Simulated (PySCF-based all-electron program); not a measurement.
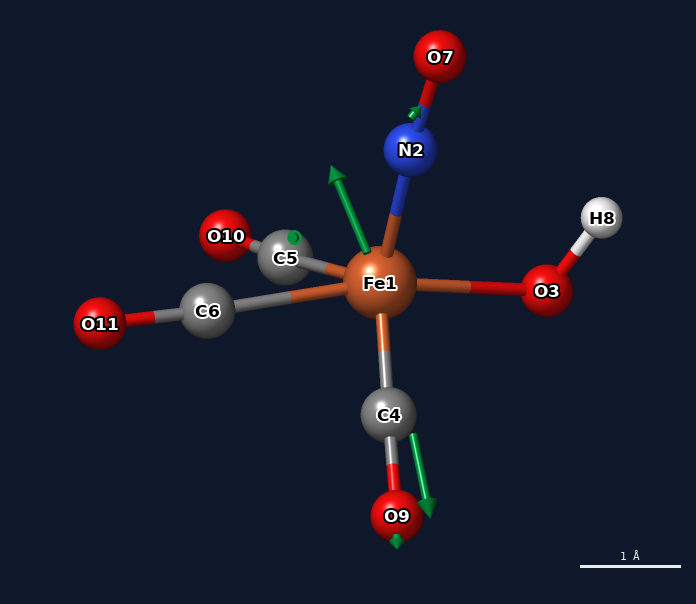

Arrows show the forces on the atoms, 0.07 Å of arrow for 1 eV/Å; forces under a tenth of the largest aren't drawn. Charge 0, singlet. Level of theory: PBE, all-electron, scalar-relativistic (Koelling-Harmon), large uncontracted Gaussian sets (PySCF-based all-electron program).

> Along which bond is the force strongest?

Fe1–C4, now 1.464 Å: the forces push its atoms apart, so a first step downhill lengthens it.

List the force components in the frame of the picture (x right, y up, z towards the viewer), in eV/Å.

```
atom     Fx      Fy     Fz
 Fe1  −5.25   12.61  −3.19
  N2   1.52    1.90  −0.28
  O3   1.15    0.12  −0.44
  C4   2.51  −12.06   4.18
  C5   0.63    0.00  −2.06
  C6  −0.01    0.92   0.16
  O7  −0.49   −0.82   0.31
  H8  −0.24   −0.40  −0.15
  O9   0.00   −1.93   1.27
 O10  −0.17   −0.08   0.36
 O11   0.35   −0.26  −0.15
```
